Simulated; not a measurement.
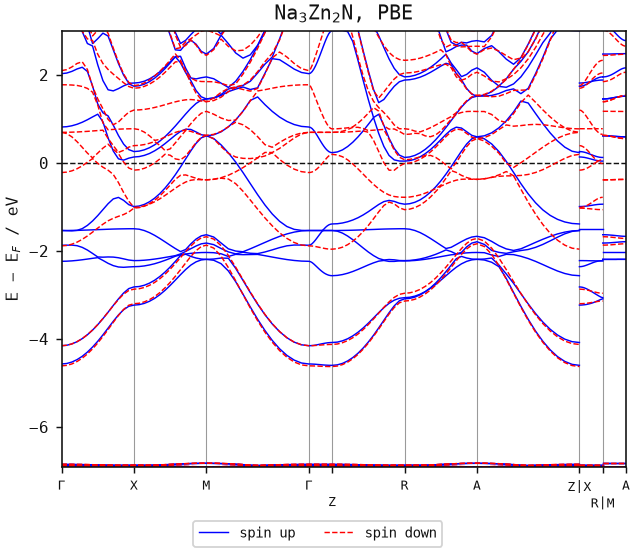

Band structure. Energies are counted from the Fermi level.

Q: Which Bravais lattice do the labels of the path belong to?

A: A primitive tetragonal lattice: the path Γ–X–M–Γ–Z–R–A–Z|X–R|M–A runs through the special points of its Brillouin zone.

The material is Na₃Zn₂N, space group P4/mmm, 6 atoms in the cell.

Level of theory: DFT PBE, scalar-relativistic, plane waves, PAW, spin-polarised, 10×10×4 k mesh, Gaussian smearing of 0.1 eV.

Q: Metal, semiconductor or insulator?

A: A metal: 1 spin-up and 2 spin-down bands cross the Fermi level along this path.

Q: Which levels at Γ lie nearest to the Fermi level?

A: At Γ the nearest levels lie 0.22 eV below and 0.69 eV above the Fermi level.

The structure is an invented one, so it need not be a known or stable phase.

Run time: the run behind this (6 atoms in its input, 3 SCF iterations) took 3.1 min of wall time on one thread of Arm Neoverse V1, with a peak memory of 1.1 GiB. The host was shared, and the program was a development build.
